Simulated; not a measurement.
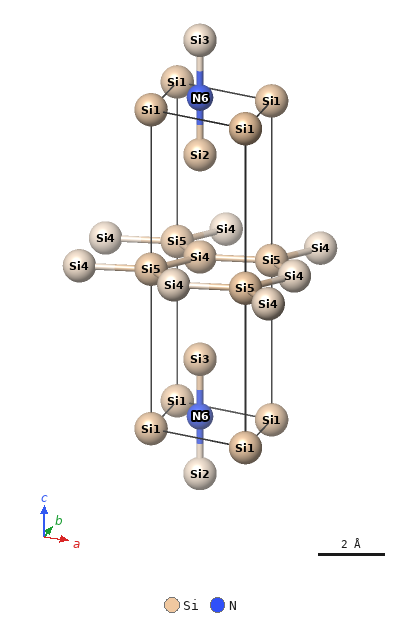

Figure 1. The input geometry (ball-and-stick view of the cell of the calculation, seen slightly off an axis; neighbours outside the cell are drawn fainter; atoms are numbered from 1 in the order of the input). An atom can appear more than once, as a periodic image.

Single-point calculation of Si5N

The run: single-point calculation of Si5N (6 atoms in the cell). Method and program: DFT, PBE, dispersion d3bj, paw_fr, spin-orbit coupling.

The structure was made by a generator, so it may or may not be a known phase. The run did not end well. Figures and captions count atoms from 1; the log counts them from 0 in places.

### Input
```yaml
crystal:
  lattice:
    - [3.8646698727, 0.0, 0.0]
    - [-1.9323349364, 3.346902287, 0.0]
    - [0.0, 0.0, 9.9701380285]
  atoms:
    - { symbol: Si, position: [0.0, 0.0, 0.0] }
    - { symbol: Si, position: [0.3333333333, 0.6666666667, 0.8207952886] }
    - { symbol: Si, position: [0.3333333333, 0.6666666667, 0.1792047114] }
    - { symbol: Si, position: [0.3333333333, 0.6666666667, 0.5] }
    - { symbol: Si, position: [0.0, 0.0, 0.5] }
    - { symbol: "N", position: [0.3333333333, 0.6666666667, 0.0] }
basis:
  ecutwfc: 420
kpoints:
  mp_grid: { grid: [12, 12, 4], shift: [0.5, 0.5, 0.5] }
hamiltonian:
  xc: pbe
  dispersion: d3bj
  pseudopotentials: { kind: paw_fr }
scf:
  occupations: { method: gaussian, width: 0.1 }
output:
  forces: true
  eigenvalues: true
  stress: true
magnetization:
  noncollinear: true
  spin_orbit: true
```

Run on 1 thread of Intel Xeon @ 2.70GHz, 189 GiB of memory available, shared host.

Run as:
```bash
dft run input.yaml --threads 1 --pin off --max-ram 2560MiB --backend cpu --events-out ev --progress --plain --runs-dir out
```

### Log
```
Warning: crystal.symmetry: narrowed to the stabiliser of the k-point mesh — unitary ops 12 → 4, anti-unitary 12 → 4; excluded 16 operations that carry a point of the 12×12×4 mesh (shift [0.5, 0.5, 0.5]) off the mesh (the run samples exactly the mesh kpoints.mp_grid names, as under crystal.symmetry.detect: false, and its converged state has the mesh's symmetry, not the crystal's; ε∞, the Born charges and the force constants of a linear response (`dielectric:` by the response, `phonons.method: dfpt`) are averaged over those of the crystal's operations that the state keeps within a tolerance, where `mesh_tensors`, `unaveraged_element` or `gamma_mean_max_change_ev_ang2` stands beside them; a row that `dielectric.field_direction` solves alone is averaged likewise, with nothing beside; a Γ-centred mesh of equal divisions is mapped onto itself by every operation and keeps the whole group, as does a half-shifted one under kpoints.further_shifts: images)
Engine: dft, x86_64-unknown-linux-gnu
Pseudopotentials: kind: paw_fr
Pseudopotential: Si, paw_fr, valence charge 4, recommended cutoff 420 eV (normal), Si.paw#standard-fr
Pseudopotential: N, paw_fr, valence charge 5, recommended cutoff 420 eV (normal), N.paw#standard-fr
Functional definition: PBE
  parameter kappa = 0.804
  parameter beta = 0.06672455060314922
  exchange = pbe_x(kappa = kappa, mu = beta*pi^2/3)
  correlation = pbe_c(beta = beta)
non-collinear run that drives no moment, with spin-orbit: no starting moment large enough to seed its density (crystal.atoms[].spin), no starting occupations that ask for one, no magnetisation constraint and no magnetic field, so the semilocal B_xc is pinned to zero
Crystal: 6 atoms, lattice volume = 128.960 Å³
Basis set: ecut = 420 eV, 2541 PW (Γ), exchange–correlation on 54×54×144 points (8 copies of the dense FFT grid, shifted against one another)
Bands: 38, of which v1, the nominal top of the filled ones, is band 25 counted from 1 (24 counted from 0)
Symmetry: 4 space group operations + 4 with time reversal
k-points: 84 of 576 (time reversal used)
Projection manifold: j_resolved (fully-relativistic pseudo-atomic orbitals)
Non-local potential: Si, projectors of the file, l = 0: 2, l = 1: 4, l = 2: 4
Non-local potential: N, projectors of the file, l = 0: 2, l = 1: 4, l = 2: 2
PAW form: soft (Blöchl's): semilocal exchange-correlation on the pseudo side does not see the compensation charge
PAW one-centre angular grid: Si, 110 points (default); XC on 64 Gauss nodes
PAW one-centre angular grid: N, 110 points (default); XC on 64 Gauss nodes
Initial density: superposition of atomic densities (chi_scale 0.1, normalization cell, long waves 36 % of neutral atoms (reshape's long-wave potential 1.36 eV rms, cloud 1.82 Å wide))
Initial wavefunctions: pseudopotential atomic-orbital guess
Functional: x = pbe(κ = 0.804, μ = 0.2195149727645171), c = pbe(β = 0.06672455060314922)
SCF iter   1: F=—  HF=-3561.834678 eV  |F-HF|=—  |Δ(HF+E_count)|=         —  Δρ=4.78e-2  dr2=2.72e1  dr2_m=0.00e0 (ungated)  ethr=3.10e-3  |M|=0.00e0 ∫|m|=0.00e0 μB  |m|>n=0.0e0 m-floor=0.0e0 τ_xc=0.0e0  β_m=0.30  ⟨swp⟩=7.3  Hψ=19665  notcnv=0  defer=32
preconditioner: auto → Kerker (q_TF=auto, 2.076 Å⁻¹)  [metal: Δε(μ)=0.003 eV  Ē_g=7.251 eV  σ=0.100 eV  W_gap=0.02  n_scr=24 (ndim 8)  ℏωp=15.7 eV  f_vac=0.000  D(μ)=4.12/eV (n_scr^D=36)]
spin=Noncollinear: Kerker preconditioning applied to the charge; magnetization (m_x, m_y, m_z) channels mix plain (no charge-response kernel on spin).
SCF iter   2: F=—  HF=-3560.511358 eV  |F-HF|=—  |Δ(HF+E_count)|=    1.32e0  Δρ=3.26e-2  dr2=1.01e1  dr2_m=0.00e0 (ungated)  ethr=3.10e-3  |M|=0.00e0 ∫|m|=0.00e0 μB  |m|>n=0.0e0 m-floor=0.0e0 τ_xc=0.0e0  β_m=0.56  ⟨swp⟩=2.5  Hψ=4353  notcnv=0  defer=390
SCF iter   3: F=—  HF=-3559.557598 eV  |F-HF|=—  |Δ(HF+E_count)|=   9.54e-1  Δρ=1.14e-2  dr2=8.91e-1  dr2_m=0.00e0 (ungated)  ethr=3.10e-3  |M|=0.00e0 ∫|m|=0.00e0 μB  |m|>n=0.0e0 m-floor=0.0e0 τ_xc=0.0e0  β_m=0.59  ⟨swp⟩=3.2  Hψ=6665  notcnv=0  defer=479
SCF iter   4: F=—  HF=-3559.463610 eV  |F-HF|=—  |Δ(HF+E_count)|=   9.40e-2  Δρ=4.74e-3  dr2=1.85e-1  dr2_m=0.00e0 (ungated)  ethr=3.10e-3  |M|=0.00e0 ∫|m|=0.00e0 μB  |m|>n=0.0e0 m-floor=0.0e0 τ_xc=0.0e0  β_m=0.62  ⟨swp⟩=1.5  Hψ=3973  notcnv=0  defer=485
SCF iter   5: F=—  HF=-3559.438176 eV  |F-HF|=—  |Δ(HF+E_count)|=   2.54e-2  Δρ=2.52e-3  dr2=3.23e-2  dr2_m=0.00e0 (ungated)  ethr=7.40e-4  |M|=0.00e0 ∫|m|=0.00e0 μB  |m|>n=0.0e0 m-floor=0.0e0 τ_xc=0.0e0  β_m=0.81  ⟨swp⟩=3.0  Hψ=4877  notcnv=0  defer=516
SCF iter   6: F=—  HF=-3559.435472 eV  |F-HF|=—  |Δ(HF+E_count)|=   2.70e-3  Δρ=6.79e-4  dr2=4.62e-3  dr2_m=0.00e0 (ungated)  ethr=1.29e-4  |M|=0.00e0 ∫|m|=0.00e0 μB  |m|>n=0.0e0 m-floor=0.0e0 τ_xc=0.0e0  β_m=0.83  ⟨swp⟩=1.1  Hψ=3890  notcnv=0  defer=512
SCF iter   7: F=—  HF=-3559.435197 eV  |F-HF|=—  |Δ(HF+E_count)|=   2.75e-4  Δρ=2.89e-4  dr2=4.14e-4  dr2_m=0.00e0 (ungated)  ethr=1.85e-5  |M|=0.00e0 ∫|m|=0.00e0 μB  |m|>n=0.0e0 m-floor=0.0e0 τ_xc=0.0e0  β_m=0.91  ⟨swp⟩=2.4  Hψ=3783  notcnv=0  defer=512
SCF iter   8: F=—  HF=-3559.435273 eV  |F-HF|=—  |Δ(HF+E_count)|=   7.59e-5  Δρ=6.62e-5  dr2=3.84e-5  dr2_m=0.00e0 (ungated)  ethr=1.66e-6  |M|=0.00e0 ∫|m|=0.00e0 μB  |m|>n=0.0e0 m-floor=0.0e0 τ_xc=0.0e0  β_m=0.96  ⟨swp⟩=2.7  Hψ=4298  notcnv=0  defer=512
SCF iter   9: F=—  HF=-3559.435313 eV  |F-HF|=—  |Δ(HF+E_count)|=   4.03e-5  Δρ=2.92e-5  dr2=6.79e-6  dr2_m=0.00e0 (ungated)  ethr=1.53e-7  |M|=0.00e0 ∫|m|=0.00e0 μB  |m|>n=0.0e0 m-floor=0.0e0 τ_xc=0.0e0  β_m=0.98  ⟨swp⟩=2.4  Hψ=4085  notcnv=0  defer=512
```

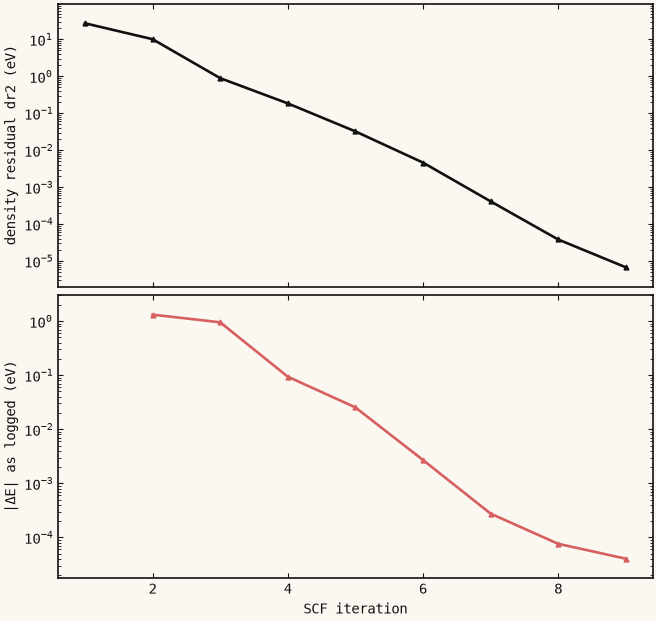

Figure 2. Convergence of the self-consistent field: density residual dr2 and size of the energy change against the SCF iteration. The run ended after 9 iterations.

```
Error: SIGTERM received: cancelled by the caller after 9 completed SCF iterations
```

### Outcome

- outcome: stopped at the time limit
- space group (tolerance 0.01 Å): P-6m2 (187)
- wall time: 99 s
- peak memory: 1 GiB

Settings chosen away from the usual ones: hamiltonian.dispersion set to d3bj; kpoints.mp_grid.shift set to [0.5, 0.5, 0.5]; hamiltonian.pseudopotentials set to {"kind": "paw_fr"}; magnetization set to {"noncollinear": true, "spin_orbit": true}. The run was cut off by its time limit, so the output is incomplete. The program warns: the k-point mesh lowers the symmetry that the run can use.
